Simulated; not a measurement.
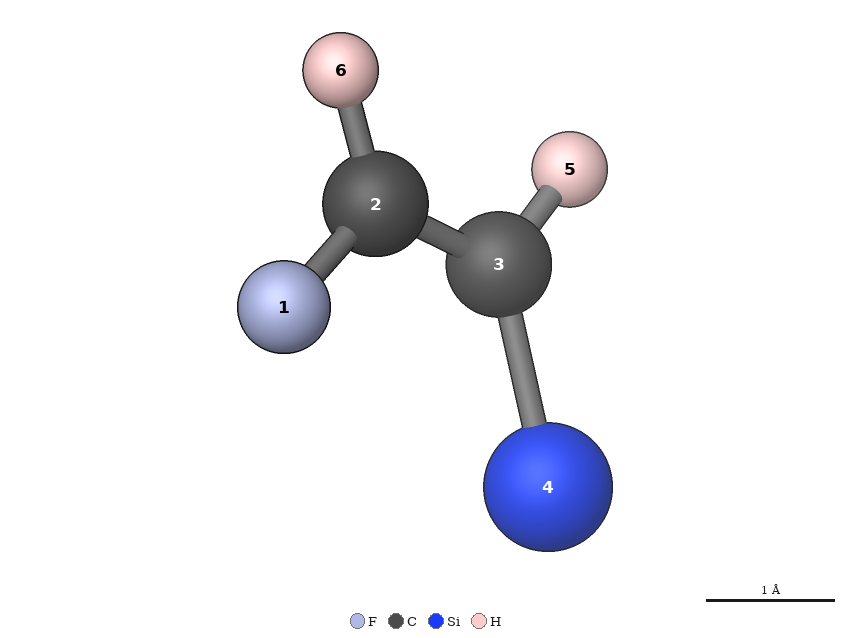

Atoms carry their numbers in the input. The species has charge +1 and is a spin singlet. The computed structure is the end point of a PBE0-D4/def2-TZVP optimisation. No frequency run is at hand to confirm it as a minimum.

Give these bond angles: F1–C2–C3, F1–C2–H6, C3–C2–H6, C2–C3–Si4, C2–C3–H5, Si4–C3–H5.

```
    angle  degrees
 F1–C2–C3    120.9
 F1–C2–H6    112.9
 C3–C2–H6    126.2
C2–C3–Si4    123.4
 C2–C3–H5    116.2
Si4–C3–H5    120.4
```

Run time: the PBE0-D4/def2-TZVP relaxation behind this (6 atoms in its input) needed 39 s of wall time on 2 threads of Intel Xeon Platinum 8488C. The host was shared, and the program was a development build.
